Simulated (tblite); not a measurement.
# C2ClFS (SMILES FC1=C(Cl)S1) at GFN1-xTB

We compute a structure relaxation of C2ClFS. Input form: a Python script.

The results are computed with tblite 0.8.0.

17 further runs of the same task are left out: 17 set aside as unsound or not needed.

## (1) The molecule

C2ClFS: 5 atoms, total charge 0, spin state singlet. SMILES: `FC1=C(Cl)S1`. Geometry: relaxed at GFN2-xTB. The run starts from this shape.

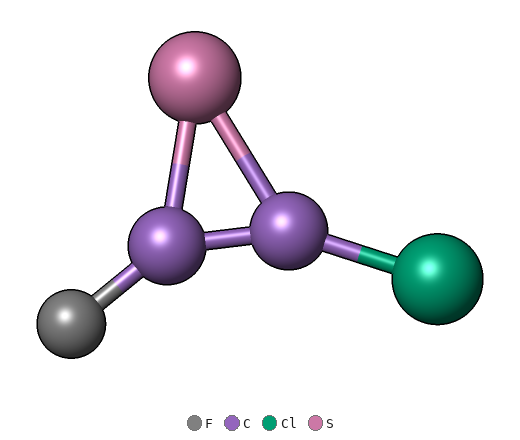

Viewed from a chosen angle; fluorine grey, carbon purple, chlorine teal, sulfur pink.

## (2) A structure relaxation at GFN1-xTB

File start.xyz:

```xyz
5

F     -0.053670    -0.243090     1.935750
C      0.084200     0.100350     0.686160
C     -0.131250    -0.188190    -0.552620
Cl    -0.670490    -1.134600    -1.793980
S      0.771210     1.465530    -0.275320
```

File job.py:

```python
import json
import numpy as np
from tblite.interface import Calculator
from tblite.interface import symbols_to_numbers
from scipy.optimize import minimize

symbols = list(map(str, np.loadtxt("start.xyz", skiprows=2, usecols=0, dtype=str, ndmin=1)))
numbers = np.array(symbols_to_numbers(symbols))
positions = np.loadtxt("start.xyz", skiprows=2, usecols=(1, 2, 3), ndmin=2) / 0.529177210903

calc = Calculator("GFN1-xTB", numbers, positions, charge=0, uhf=0)
calc.set("verbosity", 0)
calc.set("accuracy", 0.01)
last, frames, energies, grads = [None], [], [], []

def fun(x):
    calc.update(x.reshape(-1, 3))
    last[0] = calc.singlepoint(last[0])
    return float(last[0].get('energy')), last[0].get('gradient').ravel()

def show(x):
    e, g = fun(x)
    frames.append(x.reshape(-1, 3).tolist())
    energies.append(e)
    grads.append(g.reshape(-1, 3).tolist())
    print(f"{len(energies) - 1:4d} {e:16.9f} {np.abs(g).max():12.3e} {np.linalg.norm(g):12.3e}")

print("step      energy/Eh       max grad     grad norm")
show(positions.ravel())
opt = minimize(fun, positions.ravel(), jac=True, method="BFGS", callback=show, options={"gtol": 3e-05, "maxiter": 500})
print("converged:", opt.success, "-", opt.message)
fun(opt.x)
res = last[0]
final = opt.x.reshape(-1, 3)
print("final geometry (angstrom)")
for s, p in zip(symbols, final * 0.529177210903):
    print(f"{s:<2} {p[0]:12.6f} {p[1]:12.6f} {p[2]:12.6f}")
print(f"total energy: {res.get('energy') * 627.5095:.8f} kcal/mol")
eps = np.atleast_2d(res.get("orbital-energies")) * 27.211386
occ = np.atleast_2d(res.get("orbital-occupations"))
filled = occ.sum(axis=0) if eps.shape[0] == 1 else occ[0]
homo = np.nonzero(filled > 0.5)[0].max()
print("  MO   occupation   energy/eV")
for i in range(max(0, homo - 4), min(eps.shape[1], homo + 5)):
    print(f"{i + 1:4d} {filled[i]:10.4f} {eps[0, i]:12.4f}")
mu = res.get("dipole") * 2.541746
print(f"Dipole moment: {np.linalg.norm(mu):.4f} D, components " + " ".join(f"{c:.4f}" for c in mu))
q = res.get("charges")
print("Charges:", " ".join(f"{s}{i + 1}={c:+.4f}" for i, (s, c) in enumerate(zip(symbols, q))))
out = {k: np.asarray(res.get(k)).tolist() for k in ("energy", "gradient", "charges", "dipole", "orbital-energies", "orbital-occupations")}
out.update(symbols=symbols, positions=(positions * 0.529177210903).tolist(), final=final.tolist(), frames=frames, step_energies=energies, grads=grads, success=bool(opt.success))
json.dump(out, open("results.json", "w"))
```

Command:

```
$ python job.py
```

What it wrote:

```text
step      energy/Eh       max grad     grad norm
   0    -17.196996514    7.946e-03    1.508e-02
   1    -17.197080323    8.033e-03    1.062e-02
   2    -17.197125183    1.192e-03    2.316e-03
   3    -17.197129418    3.460e-04    6.138e-04
   4    -17.197129772    2.833e-04    4.653e-04
   5    -17.197130256    2.534e-04    5.321e-04
   6    -17.197130910    3.276e-04    7.260e-04
   7    -17.197131860    4.900e-04    7.971e-04
   8    -17.197132554    3.895e-04    5.508e-04
   9    -17.197132850    1.794e-04    3.076e-04
  10    -17.197132989    1.444e-04    2.748e-04
  11    -17.197133119    1.406e-04    2.885e-04
  12    -17.197133233    1.416e-04    2.305e-04
  13    -17.197133288    7.788e-05    1.290e-04
  14    -17.197133309    4.996e-05    9.040e-05
  15    -17.197133321    5.993e-05    8.950e-05
  16    -17.197133336    5.443e-05    8.970e-05
  17    -17.197133348    4.857e-05    7.722e-05
  18    -17.197133357    3.398e-05    5.734e-05
  19    -17.197133361    1.962e-05    3.881e-05
converged: True - Optimization terminated successfully.
final geometry (angstrom)
F     -0.053034    -0.242270     1.936180
C      0.082703     0.104946     0.687256
C     -0.121662    -0.187788    -0.549873
Cl    -0.674434    -1.134326    -1.798767
S      0.766426     1.459438    -0.274805
total energy: -10791.36455683 kcal/mol
  MO   occupation   energy/eV
  10     2.0000     -14.5635
  11     2.0000     -13.2142
  12     2.0000     -12.8843
  13     2.0000     -12.5277
  14     2.0000     -10.4274
  15     0.0000      -7.3905
  16     0.0000      -7.1107
  17     0.0000      -5.2264
  18     0.0000      -5.0878
Dipole moment: 1.0803 D, components -0.4432 -0.7884 -0.5908
Charges: F1=-0.1969 C2=+0.2744 C3=+0.0699 Cl4=-0.0008 S5=-0.1467
```

Run time: 1.1 s. Hardware: 1 thread of Intel Xeon at 2.70GHz, shared host.

The path in brief:

```
step  energy from the first frame kept (eV)  largest force (eV/Å)
   0                                 0.0000                0.5541
   1                                -0.0023                0.4321
   2                                -0.0035                0.0795
   3                                -0.0036                0.0180
   4                                -0.0036                0.0162
   5                                -0.0036                0.0174
   6                                -0.0037                0.0215
   7                                -0.0037                0.0264
   8                                -0.0037                0.0207
   9                                -0.0037                0.0098
  10                                -0.0037                0.0100
  11                                -0.0037                0.0107
  12                                -0.0037                0.0074
  13                                -0.0037                0.0041
  14                                -0.0037                0.0026
  15                                -0.0037                0.0032
  16                                -0.0037                0.0032
  17                                -0.0037                0.0027
  18                                -0.0037                0.0021
  19                                -0.0037                0.0012
```

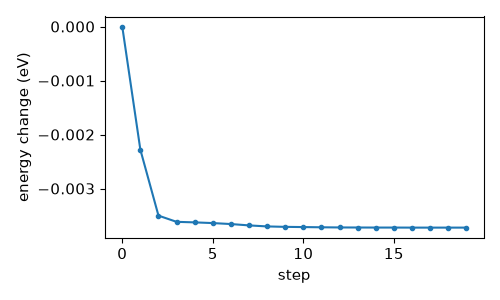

Energy along the run.

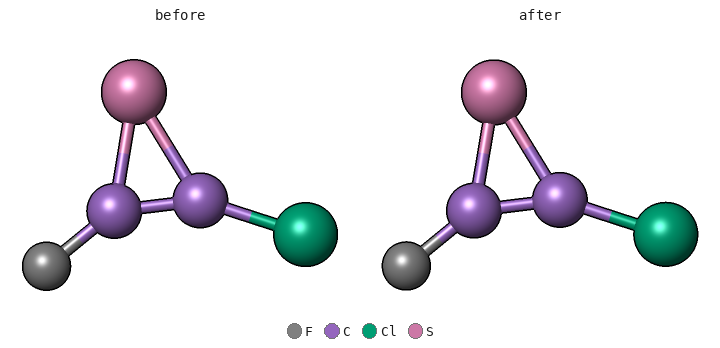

Before and after, at one scale.

After the run. Bond lengths: F1–C2 1.303 Å, C2–C3 1.288 Å, C3–Cl4 1.662 Å, C2–S5 1.797 Å, C3–S5 1.891 Å. Angles: F1–C2–C3 147.5°, F1–C2–S5 138.9°, C3–C2–S5 73.6°, C2–C3–Cl4 154.7°, C2–C3–S5 65.7°, Cl4–C3–S5 139.6°, C2–S5–C3 40.8°.

## (3) Summary of results

At GFN1-xTB:

| quantity | value |
| --- | --- |
| total energy at the end | -17.19713 Eh |
| dipole moment | 1.08 D |
| HOMO energy | -10.43 eV |
| LUMO energy | -7.39 eV |
| HOMO–LUMO gap | 3.04 eV |

At the final geometry: Bond lengths: F1–C2 1.303 Å, C2–C3 1.288 Å, C3–Cl4 1.662 Å, C2–S5 1.797 Å, C3–S5 1.891 Å. Angles: F1–C2–C3 147.5°, F1–C2–S5 138.9°, C3–C2–S5 73.6°, C2–C3–Cl4 154.7°, C2–C3–S5 65.7°, Cl4–C3–S5 139.6°, C2–S5–C3 40.8°. The optimisation took 19 steps and changed the energy by -0.004 eV.
